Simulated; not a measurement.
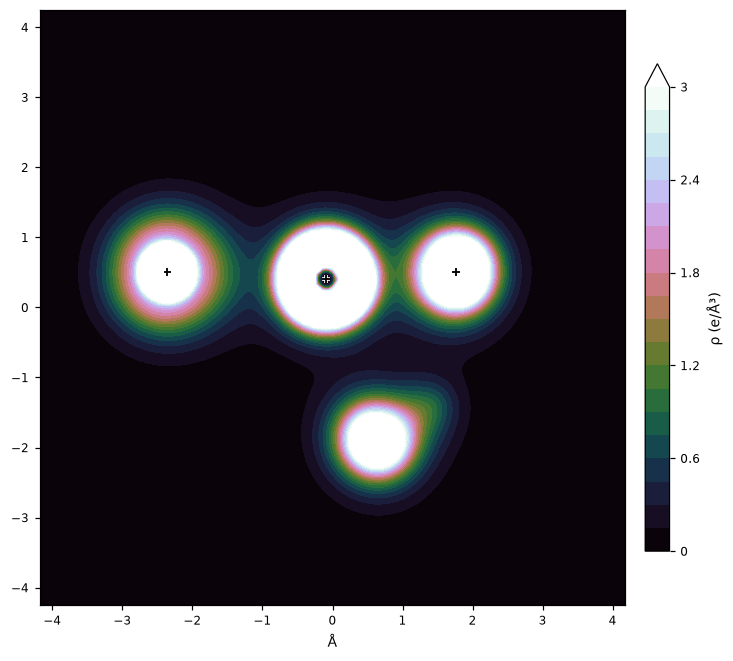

The electron density on a plane through atoms (crosses mark nuclei in the plane).

Theory: RKS PBE0-D4/def2-TZVPP.

Candidates:
A. ClInO···H$_{2}$O
B. CH$_{4}$AlClO···H$_{2}$
C. Cl$_{3}$HOTi

> Which candidate gave the map?

Candidate A: ClInO···H$_{2}$O on the plane of atoms O3, In1 and Cl5, which holds In, O and Cl. In–O (1.85 Å): the density is about 1.1 e/Å³ at the midpoint. In–Cl (2.27 Å): ρ at the midpoint is about 0.66 e/Å³.

Run times: 3 timed runs behind this (PBE0-D4/def2-TZVPP; inputs of 6 to 10 atoms) took 2 to 6 s of wall time each, on 4 to 8 threads of Arm Neoverse V1. The hosts were shared with other jobs. The program was a development build.
